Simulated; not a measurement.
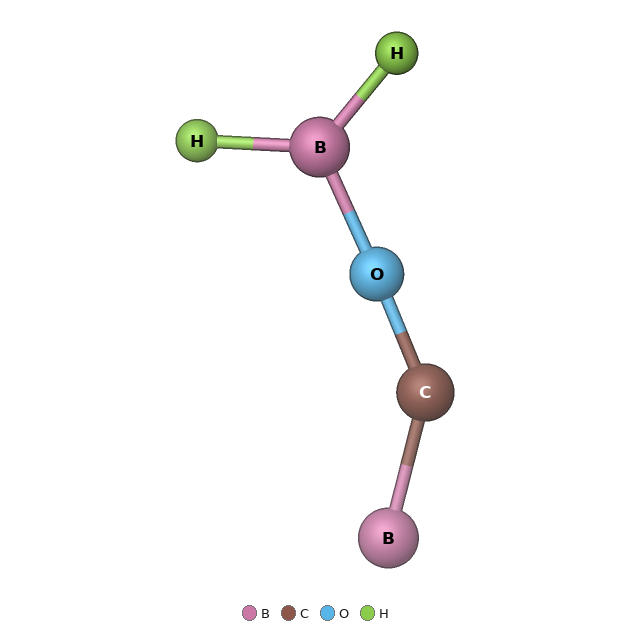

All atoms lie in one plane, which faces the viewer. The geometry was computed by an optimisation with PBE0-D4/def2-TZVP. No frequency run is at hand to confirm it as a minimum.

**List the symmetry elements and name the point group.**

It has 1 mirror plane, so the point group is Cs. The group has 2 operations. The geometry is achiral, and symmetry allows a dipole moment.

The PBE0-D4/def2-TZVP run behind this (6 atoms in its input) needed 18 s of wall time on 2 threads of Intel Xeon Platinum 8259CL. The host was shared, and the program was a development build.
